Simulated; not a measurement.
Single-point calculation of Ac₂O₃

The run: single-point calculation of Ac₂O₃ (P-3m1, 5 atoms in the cell). Method and program: DFT PBEsol, scalar-relativistic, plane waves, PAW, no spin polarisation.

Figures and captions count atoms from 1; the log counts them from 0 in places.

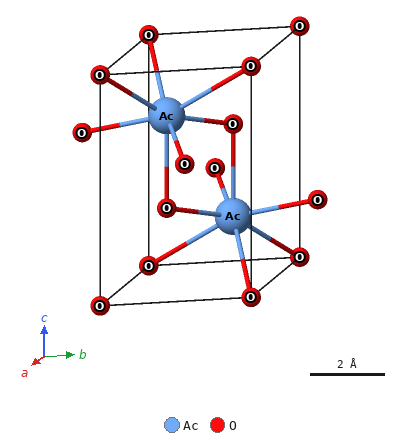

**Figure 1.** The input geometry (ball-and-stick view of the cell of the calculation, seen slightly off an axis; bonded neighbours outside the cell are drawn too).

The input
```yaml
crystal:
  lattice:
    - [4.1883138096, 0.0, 0.0]
    - [-2.0941569047, 3.627186158, 0.0]
    - [0.0, 0.0, 6.5260267992]
  atoms:
    - { symbol: Ac, position: [0.3333333333, 0.6666666667, 0.2467] }
    - { symbol: Ac, position: [0.6666666667, 0.3333333333, 0.7533] }
    - { symbol: O, position: [0.0, 0.0, 0.0] }
    - { symbol: O, position: [0.3333333333, 0.6666666667, 0.647] }
    - { symbol: O, position: [0.6666666667, 0.3333333333, 0.353] }
basis:
  ecutwfc: 600
  ecutrho_ratio: 5
kpoints:
  mp_grid: { grid: [6, 6, 4] }
hamiltonian:
  xc: pbesol
scf:
  occupations: { method: gaussian, width: 0.05 }
output:
  forces: true
  stress: true
  eigenvalues: true
```

Machine: 8 threads of AMD EPYC (Zen 3), 64 GiB of memory available, shared host.

Command:
```bash
dft run input.yaml --threads 8 --pin off --max-ram 12288MiB --backend cpu --events-out ev --progress --plain --runs-dir out
```

Output
```
Engine: dft, x86_64-unknown-linux-gnu
Pseudopotentials: kind: paw
Pseudopotential: Ac, paw, valence charge 21, recommended cutoff 590 eV (normal), Ac.paw
Pseudopotential: O, paw, valence charge 6, recommended cutoff 420 eV (normal), O.paw
Functional definition: PBEsol
  exchange = pbesol_x
  correlation = pbesol_c
Crystal: 5 atoms, lattice volume = 99.142 Å³
Basis set: ecut = 600 eV, 3357 PW (Γ), exchange–correlation on 80×80×120 points (8 copies of the dense FFT grid, shifted against one another)
Bands: 36, of which v1, the nominal top of the filled ones, is band 30 counted from 1 (29 counted from 0)
Symmetry: 12 space group operations
Space group: P-3m1 (ITA 164), of the structure as read, at distance tolerance 4.6e-5 Å
k-points: 24 of 144
Non-local potential: Ac, projectors of the file, l = 0: 3, l = 1: 3, l = 2: 3, l = 3: 3
Non-local potential: O, projectors of the file, l = 0: 2, l = 1: 2, l = 2: 1
PAW form: soft (Blöchl's): semilocal exchange-correlation on the pseudo side does not see the compensation charge
PAW frozen core: Ac, regenerated for the run's functional, and the local potential with it (the file was generated under x = pbe(κ = 0.804, μ = 0.2195149727645171), c = pbe(β = 0.06672455060314922))
PAW frozen core: O, regenerated for the run's functional, and the local potential with it (the file was generated under x = pbe(κ = 0.804, μ = 0.2195149727645171), c = pbe(β = 0.06672455060314922))
PAW one-centre angular grid: Ac, 590 points (default); XC on 64 Gauss nodes
PAW one-centre angular grid: O, 110 points (default); XC on 64 Gauss nodes
Initial density: superposition of atomic densities (chi_scale 0.1, normalization cell, long waves kept (reshape's long-wave potential 0.04 eV rms))
Initial wavefunctions: pseudopotential atomic-orbital guess
Functional: x = pbesol(κ = 0.804, μ = 0.12345679012345678), c = pbesol(β = 0.046)
SCF iter   1: F=—  HF=-33410.479278 eV  |F-HF|=—  |Δ(HF+E_count)|=         —  Δρ=1.02e-1  dr2=1.02e1  ethr=3.10e-3  ⟨swp⟩=15.9  Hψ=5545  notcnv=0
preconditioner: auto → Resta (q_TF=auto, 2.509 Å⁻¹)  ε∞=4.3  [insulator: Δε(μ)=2.137 eV  Ē_g=12.261 eV  σ=0.050 eV  W_gap=1.00  n_scr=22 (ndim 8)  ℏωp=22.4 eV  f_vac=0.000  D(μ)=0.00/eV (n_scr^D=0)  ε∞_Penn≈4.3]
SCF iter   2: F=—  HF=-33408.714868 eV  |F-HF|=—  |Δ(HF+E_count)|=    1.76e0  Δρ=4.73e-2  dr2=2.55e0  ethr=3.10e-3  ⟨swp⟩=4.8  Hψ=2088  notcnv=0  defer=34
SCF iter   3: F=—  HF=-33408.256763 eV  |F-HF|=—  |Δ(HF+E_count)|=   4.58e-1  Δρ=1.85e-2  dr2=5.34e-1  ethr=3.10e-3  ⟨swp⟩=2.6  Hψ=1465  notcnv=0  defer=34
SCF iter   4: F=—  HF=-33408.143027 eV  |F-HF|=—  |Δ(HF+E_count)|=   1.14e-1  Δρ=1.15e-2  dr2=1.23e-1  ethr=8.91e-4  ⟨swp⟩=4.0  Hψ=1649  notcnv=0  defer=34
SCF iter   5: F=—  HF=-33408.124342 eV  |F-HF|=—  |Δ(HF+E_count)|=   1.87e-2  Δρ=3.68e-3  dr2=1.67e-2  ethr=2.05e-4  ⟨swp⟩=3.0  Hψ=1445  notcnv=0  defer=34
SCF iter   6: F=—  HF=-33408.126898 eV  |F-HF|=—  |Δ(HF+E_count)|=   2.56e-3  Δρ=1.10e-3  dr2=1.58e-3  ethr=2.78e-5  ⟨swp⟩=2.0  Hψ=1268  notcnv=0  defer=17
automatic band count: iteration 6 solves 35 bands in place of 36: the levels show a gap, and the empty bands left out lie too high to hold charge; the band table lists the bands solved (type scf.n_extra_bands for more)
SCF iter   7: F=—  HF=-33408.128269 eV  |F-HF|=—  |Δ(HF+E_count)|=   1.37e-3  Δρ=2.62e-4  dr2=1.11e-4  ethr=2.64e-6  ⟨swp⟩=2.0  Hψ=1116  notcnv=0  defer=17
SCF iter   8: F=—  HF=-33408.128395 eV  |F-HF|=—  |Δ(HF+E_count)|=   1.26e-4  Δρ=7.95e-5  dr2=8.76e-6  ethr=1.85e-7  ⟨swp⟩=2.0  Hψ=1282  notcnv=0  defer=17
SCF iter   9: F=—  HF=-33408.128390 eV  |F-HF|=—  |Δ(HF+E_count)|=   5.56e-6  Δρ=2.53e-5  dr2=4.36e-7  ethr=1.46e-8  ⟨swp⟩=2.0  Hψ=1540  notcnv=0  defer=17
SCF iter  10: F=-33408.128390 eV  HF=-33408.128390 eV  |F-HF|=5.36e-9  |Δ(HF+E_count)|=   1.03e-7  Δρ=6.06e-6  dr2=3.51e-8  ethr=1.67e-10  ⟨swp⟩=12.9  Hψ=5106  notcnv=0
SCF 1 converged in 10 iterations: F = -33408.128390 eV  dr2 = 3.51e-8
  greatest PAW one-centre occupation: 0.994 electrons in one spin orbital (limit 2), on the Ac atom at site 1 (counted from 0), in its partial waves of l = 2
```

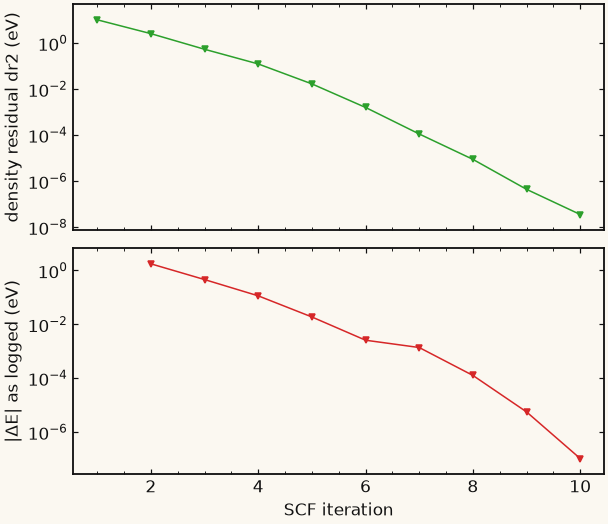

**Figure 2.** Convergence of the self-consistent field: density residual dr2 and size of the energy change against the SCF iteration. The residual falls at every step.

```
SCF converged after 10 iterations
Free energy (F): -33408.128390 eV
Harris-Foulkes:  -33408.128390 eV  (|F-HF|=5.36e-9)
Internal energy: -33408.128390 eV  (E = F + TS)
E sigma→0 (E₀):  -33408.128390 eV
Fermi energy:    12.028303 eV
--- Per-component energies (eV) ---
  E_band       = -1184.082327
  E_kinetic    = 1313.772659
  E_local      = -7306.313039  (includes V_loc(G=0)·N_el)
  E_nonlocal   = 1412.906052
  E_hartree    = 2552.416467
  E_xc         = -1447.234778
  E_vxc        = -729.478846  (∫ρ·V_xc dr)
  E_paw        = -23413.487950  (= ΣΔE_a)
  E_vpaw       = -979.809388  (= ΣTr[D̂ρ^β])
  E_aug_tail   = 0.001758  (compensation charges beyond the density's cutoff)
  E_ewald      = -6520.771040
  E_core_change = 0.581482  (= ΣΔE_core)
  E_smearing   = -0.000000  (= −TS)
  E_closure    = 0.000000  (closes the sum)
  Σ components = -33408.128390   (vs F -33408.128390, Δ=0.00e0)
--- Forces (eV/Å), atoms counted from 1 ---
  atom   1  Ac     0.00000000    -0.00000000     0.45734128
  atom   2  Ac    -0.00000000     0.00000000    -0.45734128
  atom   3  O      0.00000000     0.00000000    -0.00000000
  atom   4  O      0.00000000     0.00000000    -0.08301425
  atom   5  O     -0.00000000     0.00000000     0.08301425
  max |Σ_I F_I| component: 1.11e-16 eV/Å
--- Stress (GPa, compression-positive) ---
      -10.666084       0.000000       0.000000
        0.000000     -10.666084       0.000000
        0.000000       0.000000      -9.227173
  P = ⅓ Tr σ = -10.1864 GPa (-101.864 kbar)
--- Band table (eV; the first three rows and the last of 24) ---
  k-point 0: bands = ["-60.9051", "-60.9051", "-60.9033", "-60.9033", "-60.9031", "-60.9031", "-60.8798", "-60.8798", "-60.8797", "-60.8797", "-21.9120", "-21.8146", "-5.6748", "-4.9197", "-4.4553", "-1.5139", "-1.5139", "-1.2998", "-1.2998", "-1.2252", "-1.0944", "8.5017", "8.5017", "8.6749", "8.6749", "8.7879", "8.8408", "10.1547", "10.1547", "10.3469", "13.5764", "15.4341", "15.4341", "15.4766", "16.7389"]
  k-point 1: bands = ["-60.9051", "-60.9051", "-60.9033", "-60.9033", "-60.9031", "-60.9031", "-60.8798", "-60.8798", "-60.8797", "-60.8797", "-21.8980", "-21.8290", "-5.6528", "-4.9256", "-4.4814", "-1.4858", "-1.4858", "-1.3290", "-1.3290", "-1.2967", "-0.9903", "8.3389", "8.3389", "8.4574", "8.8210", "8.8210", "9.1780", "9.9982", "10.1961", "10.1961", "14.2021", "15.5832", "15.5832", "15.6275", "16.5268"]
  k-point 2: bands = ["-60.9051", "-60.9051", "-60.9032", "-60.9032", "-60.9032", "-60.9032", "-60.8798", "-60.8798", "-60.8797", "-60.8797", "-21.8660", "-21.8614", "-5.6286", "-4.9367", "-4.5039", "-1.4367", "-1.4367", "-1.3791", "-1.3791", "-1.3335", "-0.9217", "8.2467", "8.2467", "8.3439", "8.8933", "8.8933", "9.3335", "9.6569", "10.2416", "10.2416", "15.1709", "15.6131", "15.7630", "15.7630", "16.0310"]
  k-point 23: bands = ["-60.9050", "-60.9050", "-60.9032", "-60.9032", "-60.9032", "-60.9032", "-60.8797", "-60.8797", "-60.8797", "-60.8797", "-21.8070", "-21.8070", "-5.9380", "-5.9380", "-4.5796", "-2.0510", "-1.5659", "-1.5659", "-1.4159", "-0.5360", "-0.5360", "8.3279", "8.3279", "9.1405", "9.2539", "9.2539", "10.1059", "10.2652", "10.2652", "10.2850", "14.7367", "15.7231", "16.1362", "16.1362", "17.1282"]
```

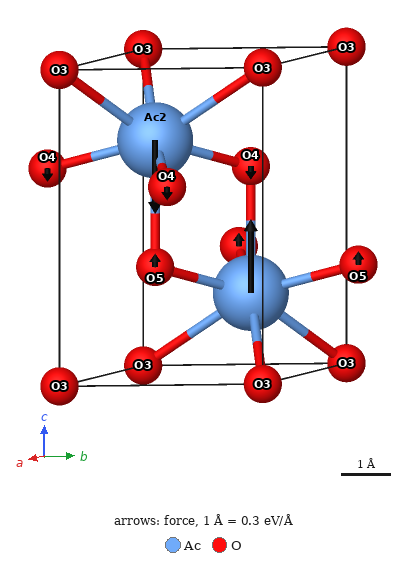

**Figure 3.** Forces on the atoms as black arrows (ball-and-stick view of the cell of the calculation, seen at an oblique angle; bonded neighbours outside the cell are drawn too; atoms are numbered from 1 in the order of the input). The largest act on Ac1, Ac2 (0.46 eV/Å). The geometry is not a stationary point of this energy.

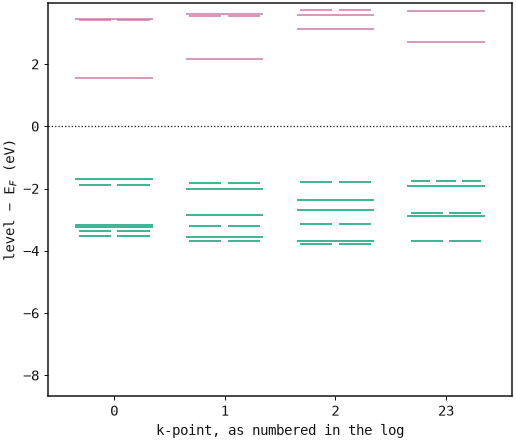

**Figure 4.** Kohn–Sham levels near the Fermi level (dotted) at the few k-points that the log prints; levels within 0.02 eV of each other stand side by side. Among these points the highest filled and lowest empty levels are 3.23 eV apart; the gap on the full mesh, 3.10 eV, has an edge at a point that isn't printed.

Summary

| quantity | value |
| --- | --- |
| outcome | converged |
| space group (tolerance 0.01 Å) | P-3m1 (164) |
| electrons treated | 60 |
| free energy | −33408.1284 eV |
| Fermi energy | 12.028 eV |
| gap on the k-point mesh | 3.10 eV |
| pressure | −10.19 GPa |
| largest force (length of the vector) | 0.457 eV/Å |
| wall time | 1.9 s (CPU time 11 s) |
| peak memory | 0.85 GiB |

Remarks

Spin–orbit coupling is left out, which matters for Ac. The cell is under a tension of 10.2 GPa at this level, so it is not at its equilibrium volume.
